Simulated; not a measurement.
**TlGaSe2: how the settings move a single-point run**

Aim: see which settings change the result for TlGaSe2, by how much, and at what cost. The cell is built on a prototype (ordering on rocksalt) and needn't be the phase found in nature.

Method: reference: DFT, HSE06, plane waves, PAW.

## Step 1: The system as given

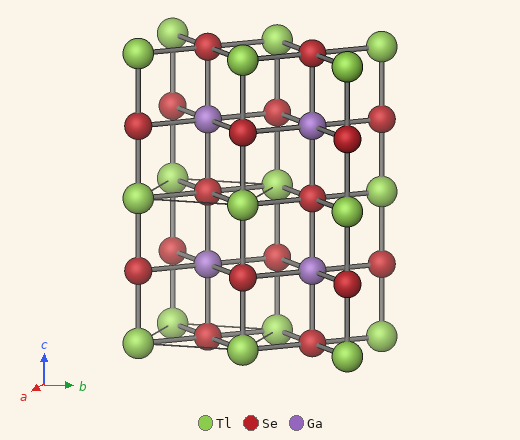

The starting structure, seen slightly off an axis (thallium green, selenium red, gallium purple). 1×2×2 cells are drawn. Atoms on the faces are drawn again on the opposite ones.

Structure file:

```
CELL_PARAMETERS angstrom
4.16656 0.00000 0.00000
0.00000 4.16656 0.00000
0.00000 0.00000 5.59187
ATOMIC_POSITIONS crystal
Tl 0.00000 0.00000 0.00000
Se 0.00000 0.00000 0.50000
Ga 0.50000 0.50000 0.50000
Se 0.50000 0.50000 0.00000
```

## Step 2: Reference

input.yaml

```yaml
crystal:
  lattice:
    - [4.1665597905, 0.0, 0.0]
    - [0.0, 4.1665597905, 0.0]
    - [0.0, 0.0, 5.5918656613]
  atoms:
    - { symbol: Tl, position: [0.0, 0.0, 0.0] }
    - { symbol: Se, position: [0.0, 0.0, 0.5] }
    - { symbol: Ga, position: [0.5, 0.5, 0.5] }
    - { symbol: Se, position: [0.5, 0.5, 0.0] }
kpoints:
  mp_grid: { grid: [4, 4, 2] }
hamiltonian:
  xc: hse06
scf:
  occupations: { method: fermi_dirac, width: 0.02 }
  n_extra_bands: 5
output:
  forces: true
  stress: true
  eigenvalues: true
```

The run is started by

```bash
$ dft run input.yaml --threads 4 --pin off --max-ram 3686MiB --backend cpu --events-out ev --progress --plain --runs-dir out
```

Standard output, cut to the lines that bear on the results:

```text
Warning: output.stress: scf.convergence.dr2_threshold = 1e-7 eV (the SCF's general default) is looser than the 4e-10 eV advised for a printed stress (1e-10 eV for each atom of the cell: 4). What an SCF threshold leaves in a stress goes as its square root, and in the free energy as the [...]
Warning: output.stress: scf.exx.energy_threshold = 1e-6 eV is looser than the 4e-8 eV advised for a stress under a hybrid functional (1e-8 eV for each atom of the cell: 4). Every SCF of the exchange loop can meet its threshold on dr2 while the loop round them stops early: no threshold on [...]
Warning: RAYON_NUM_THREADS=4 ignored (pool sized by the plan → 4); use --threads N
scf.n_extra_bands = 5 over 29 filled bands (N_el = 58.0): the run solves 34 bands
[...]
Pseudopotentials: kind: paw
Pseudopotential: Tl, paw, valence charge 13, recommended cutoff 420 eV (normal), Tl.paw
Pseudopotential: Se, paw, valence charge 16, recommended cutoff 420 eV (normal), Se.paw
Pseudopotential: Ga, paw, valence charge 13, recommended cutoff 420 eV (normal), Ga.paw
Functional definition: HSE06
[...]
Crystal: 4 atoms, lattice volume = 97.076 Å³
Basis set: ecut = 420 eV, 1867 PW (Γ), exchange–correlation on 60×60×80 points (8 copies of the dense FFT grid, shifted against one another)
Bands: 34, of which v1, the nominal top of the filled ones, is band 29 counted from 1 (28 counted from 0)
Symmetry: 16 space group operations
Space group: P4/mmm (ITA 123), of the structure as read, at distance tolerance 4.6e-5 Å
k-points: 12 of 32
[...]
SCF iter   1: F=—  HF=-26166.299846 eV  |F-HF|=—  |Δ(HF+E_count)|=         —  Δρ=6.33e-3  dr2=4.24e-2  ethr=1.77e-3  ⟨swp⟩=6.6  Hψ=1541  notcnv=0
[...]
Frozen-core exchange: fock
[...]
SCF 2 stopped early in 6 iterations: F = -26173.141485 eV  dr2 = 1.39e-5
hybrid outer 1: dexx = +1.693e-2 eV, tail = 1.41e-4 eV
[...]
Frozen-core exchange: fock
[...]
SCF iter   5: F=-26173.141282 eV  HF=-26173.141282 eV  |F-HF|=9.06e-10  |Δ(HF+E_count)|=   1.23e-8  Δρ=1.43e-6  dr2=2.01e-9  ethr=7.53e-11  ⟨swp⟩=3.2  Hψ=850  notcnv=0  defer=1
[...]
hybrid outer 2: dexx = +2.059e-6 eV, tail = 4.76e-8 eV, Δε = 6.49e-3 eV (about 1.83e-4 eV left of the loop's levels)
hybrid SCF converged: 2 outer / 11 inner (+7 warm-up), last move |dexx| = 2.06e-6 eV, tail = 4.76e-8 eV
Stability not checked: this state was not tested for a lower state beside it, because the functional holds exact exchange (a hybrid, or Hartree-Fock), whose exchange loop this test does not read (fock_operator; see scf.lower_state_search)
Free energy (F): -26173.141281 eV
Frozen-core exchange: fock
[...]
E sigma→0 (E₀):  -26173.141275 eV
Entropy (-TS):   -0.000012 eV (-0.003 meV/atom)
Fermi energy:    9.396955 eV
[...]
--- Forces (eV/Å), atoms counted from 1 ---
  atom   1  Tl    -0.00000000    -0.00000000     0.00000000
  atom   2  Se    -0.00000000    -0.00000000     0.00000000
  atom   3  Ga     0.00000000    -0.00000000     0.00000000
  atom   4  Se    -0.00000000    -0.00000000     0.00000000
[...]
--- Stress (GPa, compression-positive) ---
        4.556210       0.000000       0.000000
        0.000000       4.556210       0.000000
        0.000000       0.000000      -6.830341
  P = ⅓ Tr σ = 0.7607 GPa (7.607 kbar)
--- Band table (eV; the first three rows and the last of 12) ---
[...]
```

Wall time 27 s (4 threads of Arm Neoverse N1, shared host); peak memory 1.4 GiB.

## Step 3: Changed: exchange pbe, correlation pbe, coeff 0.75

Edit input.yaml of step 2 so:

```diff
@@ -13,3 +13,3 @@
 hamiltonian:
-  xc: hse06
+  xc: { exchange: pbe, correlation: pbe, exx: { coeff: 0.75 } }
 scf:
```

The run is started by

```bash
$ dft run input.yaml --threads 4 --pin off --max-ram 3686MiB --backend cpu --events-out ev --progress --plain --runs-dir out
```

Standard output, cut to the lines that bear on the results:

```text
Warning: output.stress: scf.convergence.dr2_threshold = 1e-7 eV (the SCF's general default) is looser than the 4e-10 eV advised for a printed stress (1e-10 eV for each atom of the cell: 4). What an SCF threshold leaves in a stress goes as its square root, and in the free energy as the [...]
Warning: output.stress: scf.exx.energy_threshold = 1e-6 eV is looser than the 4e-8 eV advised for a stress under a hybrid functional (1e-8 eV for each atom of the cell: 4). Every SCF of the exchange loop can meet its threshold on dr2 while the loop round them stops early: no threshold on [...]
Warning: RAYON_NUM_THREADS=4 ignored (pool sized by the plan → 4); use --threads N
scf.n_extra_bands = 5 over 29 filled bands (N_el = 58.0): the run solves 34 bands
[...]
Pseudopotentials: kind: paw
Pseudopotential: Tl, paw, valence charge 13, recommended cutoff 420 eV (normal), Tl.paw
Pseudopotential: Se, paw, valence charge 16, recommended cutoff 420 eV (normal), Se.paw
Pseudopotential: Ga, paw, valence charge 13, recommended cutoff 420 eV (normal), Ga.paw
Functional definition: unnamed
[...]
Crystal: 4 atoms, lattice volume = 97.076 Å³
[...]
Frozen-core exchange: fock
[...]
SCF iter   3: F=-26178.435461 eV  HF=-26178.435461 eV  |F-HF|=2.87e-9  |Δ(HF+E_count)|=   5.01e-8  Δρ=2.02e-6  dr2=3.51e-9  ethr=2.44e-11  ⟨swp⟩=4.4  Hψ=1170  notcnv=0  defer=3
[...]
hybrid outer 2: dexx = +5.221e-7 eV, tail = 4.25e-8 eV, Δε = 1.06e-3 eV (about 1.12e-4 eV left of the loop's levels)
hybrid SCF converged: 2 outer / 16 inner (+0 warm-up), last move |dexx| = 5.22e-7 eV, tail = 4.25e-8 eV
Stability not checked: this state was not tested for a lower state beside it, because the functional holds exact exchange (a hybrid, or Hartree-Fock), whose exchange loop this test does not read (fock_operator; see scf.lower_state_search)
Free energy (F): -26178.435461 eV
Frozen-core exchange: fock
[...]
E sigma→0 (E₀):  -26178.434595 eV
Entropy (-TS):   -0.001733 eV (-0.433 meV/atom)
Fermi energy:    9.260106 eV
[...]
--- Forces (eV/Å), atoms counted from 1 ---
  atom   1  Tl     0.00000000    -0.00000000     0.00000000
  atom   2  Se    -0.00000000     0.00000000     0.00000000
  atom   3  Ga    -0.00000000    -0.00000000     0.00000000
  atom   4  Se    -0.00000000     0.00000000     0.00000000
[...]
--- Stress (GPa, compression-positive) ---
        4.744195       0.000000       0.000000
        0.000000       4.744195       0.000000
        0.000000       0.000000     -16.146831
  P = ⅓ Tr σ = -2.2195 GPa (-22.195 kbar)
--- Band table (eV; the first three rows and the last of 12) ---
[...]
```

It took 67 s on 4 threads of Arm Neoverse N1, shared host; peak memory 1.4 GiB.

Total energies don't compare across a change of functional; the pressure goes from 0.8 to -2.2 GPa. At this fixed cell a lower pressure means that this functional prefers a smaller volume than the reference. Cost: 53 SCF cycles against 18, 67 s against 27 s.

## Step 4: Changed: exchange pbe, correlation pbe, coeff 0.75, omega 0.5

Edit input.yaml of step 2 so:

```diff
@@ -13,3 +13,3 @@
 hamiltonian:
-  xc: hse06
+  xc: { exchange: pbe, correlation: pbe, exx: { coeff: 0.75, omega: 0.5 } }
 scf:
```

The run is started by

```bash
$ dft run input.yaml --threads 4 --pin off --max-ram 3686MiB --backend cpu --events-out ev --progress --plain --runs-dir out
```

Standard output, cut to the lines that bear on the results:

```text
Warning: output.stress: scf.convergence.dr2_threshold = 1e-7 eV (the SCF's general default) is looser than the 4e-10 eV advised for a printed stress (1e-10 eV for each atom of the cell: 4). What an SCF threshold leaves in a stress goes as its square root, and in the free energy as the [...]
Warning: output.stress: scf.exx.energy_threshold = 1e-6 eV is looser than the 4e-8 eV advised for a stress under a hybrid functional (1e-8 eV for each atom of the cell: 4). Every SCF of the exchange loop can meet its threshold on dr2 while the loop round them stops early: no threshold on [...]
Warning: RAYON_NUM_THREADS=4 ignored (pool sized by the plan → 4); use --threads N
scf.n_extra_bands = 5 over 29 filled bands (N_el = 58.0): the run solves 34 bands
[...]
Pseudopotentials: kind: paw
Pseudopotential: Tl, paw, valence charge 13, recommended cutoff 420 eV (normal), Tl.paw
Pseudopotential: Se, paw, valence charge 16, recommended cutoff 420 eV (normal), Se.paw
Pseudopotential: Ga, paw, valence charge 13, recommended cutoff 420 eV (normal), Ga.paw
Functional definition: unnamed
[...]
Crystal: 4 atoms, lattice volume = 97.076 Å³
[...]
SCF iter   4: F=-26186.872749 eV  HF=-26186.872749 eV  |F-HF|=8.22e-10  |Δ(HF+E_count)|=   6.40e-9  Δρ=2.51e-6  dr2=2.69e-9  ethr=1.12e-11  ⟨swp⟩=4.5  Hψ=1138  notcnv=0  defer=3
[...]
hybrid outer 3: dexx = +5.181e-7 eV, tail = 3.68e-8 eV, Δε = 7.19e-4 eV (about 6.67e-5 eV left of the loop's levels), ΔF = 8.84e-29 eV/Å (tail 8.73e-29)
hybrid SCF converged: 3 outer / 17 inner (+7 warm-up), last move |dexx| = 5.18e-7 eV, tail = 3.68e-8 eV
Stability not checked: this state was not tested for a lower state beside it, because the functional holds exact exchange (a hybrid, or Hartree-Fock), whose exchange loop this test does not read (fock_operator; see scf.lower_state_search)
Free energy (F): -26186.872749 eV
Frozen-core exchange: fock
[...]
E sigma→0 (E₀):  -26186.872741 eV
Entropy (-TS):   -0.000015 eV (-0.004 meV/atom)
Fermi energy:    9.392682 eV
[...]
--- Forces (eV/Å), atoms counted from 1 ---
  atom   1  Tl    -0.00000000     0.00000000     0.00000000
  atom   2  Se    -0.00000000     0.00000000     0.00000000
  atom   3  Ga     0.00000000     0.00000000     0.00000000
  atom   4  Se    -0.00000000    -0.00000000     0.00000000
[...]
--- Stress (GPa, compression-positive) ---
        3.530377       0.000000       0.000000
        0.000000       3.530377       0.000000
        0.000000       0.000000      -8.952376
  P = ⅓ Tr σ = -0.6305 GPa (-6.305 kbar)
--- Band table (eV; the first three rows and the last of 12) ---
[...]
```

Wall time 34 s (4 threads of Arm Neoverse N1, shared host); peak memory 1.4 GiB.

After a change of functional the difference of the totals has no physical meaning; the pressure goes from 0.8 to -0.6 GPa. At this fixed cell a lower pressure means that this functional prefers a smaller volume than the reference.

## Step 5: Variant: dispersion d4

Edit input.yaml of step 2 so:

```diff
@@ -14,2 +14,3 @@
   xc: hse06
+  dispersion: d4
 scf:
```

The run is started by

```bash
$ dft run input.yaml --threads 4 --pin off --max-ram 3686MiB --backend cpu --events-out ev --progress --plain --runs-dir out
```

Standard output, cut to the lines that bear on the results:

```text
Warning: output.stress: scf.convergence.dr2_threshold = 1e-7 eV (the SCF's general default) is looser than the 4e-10 eV advised for a printed stress (1e-10 eV for each atom of the cell: 4). What an SCF threshold leaves in a stress goes as its square root, and in the free energy as the [...]
Warning: output.stress: scf.exx.energy_threshold = 1e-6 eV is looser than the 4e-8 eV advised for a stress under a hybrid functional (1e-8 eV for each atom of the cell: 4). Every SCF of the exchange loop can meet its threshold on dr2 while the loop round them stops early: no threshold on [...]
Warning: RAYON_NUM_THREADS=4 ignored (pool sized by the plan → 4); use --threads N
scf.n_extra_bands = 5 over 29 filled bands (N_el = 58.0): the run solves 34 bands
[...]
Pseudopotentials: kind: paw
Pseudopotential: Tl, paw, valence charge 13, recommended cutoff 420 eV (normal), Tl.paw
Pseudopotential: Se, paw, valence charge 16, recommended cutoff 420 eV (normal), Se.paw
Pseudopotential: Ga, paw, valence charge 13, recommended cutoff 420 eV (normal), Ga.paw
Functional definition: HSE06
[...]
Crystal: 4 atoms, lattice volume = 97.076 Å³
[...]
Frozen-core exchange: fock
[...]
SCF iter   5: F=-26174.672304 eV  HF=-26174.672304 eV  |F-HF|=9.02e-10  |Δ(HF+E_count)|=   1.23e-8  Δρ=1.43e-6  dr2=2.01e-9  ethr=7.53e-11  ⟨swp⟩=3.2  Hψ=850  notcnv=0  defer=1
[...]
hybrid outer 2: dexx = +2.059e-6 eV, tail = 4.76e-8 eV, Δε = 6.49e-3 eV (about 1.83e-4 eV left of the loop's levels)
hybrid SCF converged: 2 outer / 11 inner (+7 warm-up), last move |dexx| = 2.06e-6 eV, tail = 4.76e-8 eV
Stability not checked: this state was not tested for a lower state beside it, because the functional holds exact exchange (a hybrid, or Hartree-Fock), whose exchange loop this test does not read (fock_operator; see scf.lower_state_search)
Free energy (F): -26174.672303 eV
Frozen-core exchange: fock
[...]
E sigma→0 (E₀):  -26174.672298 eV
Entropy (-TS):   -0.000012 eV (-0.003 meV/atom)
Fermi energy:    9.396955 eV
[...]
--- Forces (eV/Å), atoms counted from 1 ---
  atom   1  Tl    -0.00000000    -0.00000000     0.00000000
  atom   2  Se    -0.00000000     0.00000000     0.00000000
  atom   3  Ga     0.00000000     0.00000000     0.00000000
  atom   4  Se    -0.00000000    -0.00000000     0.00000000
[...]
--- Stress (GPa, compression-positive) ---
        2.137799       0.000000       0.000000
        0.000000       2.137799       0.000000
        0.000000       0.000000      -9.266014
  P = ⅓ Tr σ = -1.6635 GPa (-16.635 kbar)
--- Band table (eV; the first three rows and the last of 12) ---
[...]
```

Run time: 27 s. Hardware: 4 threads of Arm Neoverse N1, shared host; peak memory 1.4 GiB.

The energy moves by -382.8 meV/atom, nearly all of it the dispersion term itself (-382.8 meV/atom); that offset belongs to the model and is no gain or loss of stability; the pressure goes from 0.8 to -1.7 GPa.

## Step 6: Side by side

| run | ending | energy change | pressure (GPa) | gap (eV) | force (eV/Å) | cycles | time |
| --- | --- | --- | --- | --- | --- | --- | --- |
| reference | converged | 0 | 0.8 | 0.00 | 0.00 | 18 | 27 s |
| 1: exchange pbe, correlation pbe, coeff 0.75 | converged | not comparable | -2.2 | 0.00 | 0.00 | 53 | 67 s |
| 2: exchange pbe, correlation pbe, coeff 0.75, omega 0.5 | converged | not comparable | -0.6 | 0.00 | 0.00 | 24 | 34 s |
| 3: dispersion d4 | converged | -382.8 meV/atom (offset of the dispersion model) | -1.7 | 0.00 | 0.00 | 18 | 27 s |

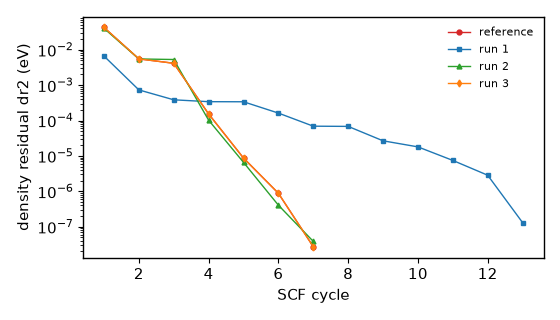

Residual by cycle in the longest SCF loop of each run; runs are numbered as in the table.

What this shows: Of the variants the dearest is «exchange pbe, correlation pbe, coeff 0.75» (67 s), the cheapest «dispersion d4» (27 s), on a shared host.
